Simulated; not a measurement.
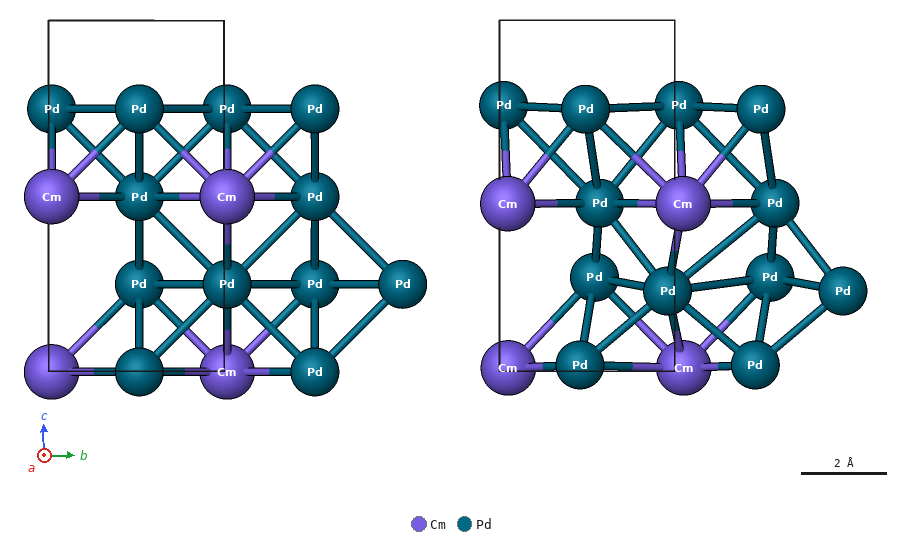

Two geometries of crystalline CmPd₃ (built on the AuCu3 type) (coarse preliminary run), drawn at one scale. One is the start of a relaxation, the other its converged end. The picture is a ball-and-stick view of the cell of the calculation, repeated 1 × 2 × 1 with one cell outlined, seen along the a axis.

All numbers below come from DFT PBE, scalar-relativistic, plane waves, PAW. Set-up: plane-wave cutoff 420 eV; k-point mesh 6 × 6 × 3; occupations gaussian; smearing width 0.05 eV; collinear spin; cell relaxed at fixed volume; force threshold 0.02 eV/Å; at most 80 steps.

Question: Which one is relaxed?

Answer: The left one is the relaxed one. Case: atoms moved at random (sigma 0.15 Å), then relaxed at fixed volume. Over 3 accepted moves (4 points after the start) the energy falls by 2.121 eV per cell of the calculation. The largest force component goes from 3.1 to 0.0046 eV/Å. Pressure: 9.19 GPa at the start and 0.22 GPa at the end. At 1 point the geometry stayed and the basis and grid were re-selected for the new cell (energy shift of less than 0.05 meV per cell of the calculation at most each time). A Pd atom moves most relative to the cell: 0.33 Å along [2 3 −1]. Largest moves by element: Pd 0.33 Å, Cm 0.29 Å. The drawn cell changes at constant volume: a 4.167 → 4.165 Å (0.0 %), b 4.167 → 4.170 Å (+0.1 %), c 8.333 → 8.331 Å (0.0 %). Among the contacts that change: Cm–Pd 2.407 → 2.947 Å, Cm–Pd 3.488 → 2.949 Å, Pd–Pd 2.446 → 2.944 Å, Pd–Pd 3.310 → 2.948 Å. The space group (tolerance 0.01 Å) goes from P1 (No. 1) to Pm-3m (No. 221). The run may lie on a higher electronic state than the lowest, so the end point isn't shown to be the ground-state structure.

A run of the PBE fixed-volume relaxation behind this (8 atoms in its input) took 4.3 min of wall time on 2 threads (processor not recorded). Command: `dft run input.yaml --threads 2 --pin off --max-ram 2662MiB --backend cpu --events-out ev --progress --plain --runs-dir out`. The program was a development build.
